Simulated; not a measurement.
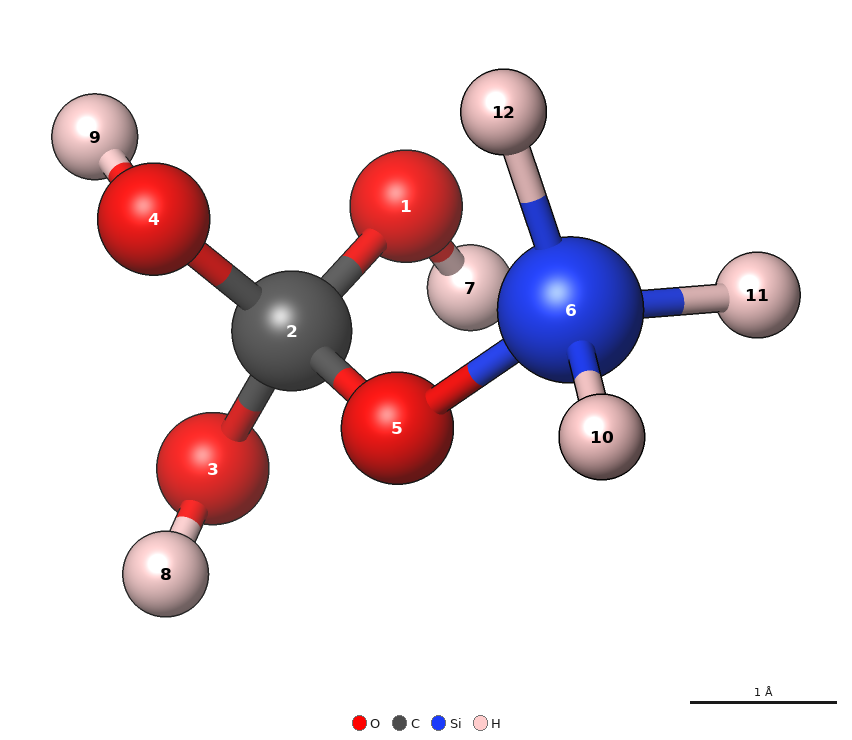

The view is orthographic, and the bar gives the scale. The geometry was computed by an optimisation with PBE-D4/def2-SVP. No frequency run is at hand to confirm it as a minimum.

Reconstruct the coordinates (Å) as seen: x to the right, y up, z towards the viewer, origin at the mean of the atomic positions.

```xyz
12
CH6O4Si
O    0.14   0.76  -1.33
C   -0.65  -0.09  -0.55
O   -1.19  -1.04  -1.42
O   -1.60   0.68   0.10
O    0.08  -0.77   0.43
Si   1.28   0.05   1.34
H    0.58   0.20  -1.99
H   -1.52  -1.77  -0.85
H   -2.00   1.24  -0.58
H    1.49  -0.83   2.53
H    2.56   0.15   0.57
H    0.81   1.41   1.75
```

Timing: the run behind this (12 atoms in its input) took 14 s on 4 threads of Arm Neoverse V2. The host was shared, so the time is rough. The program was a development build.
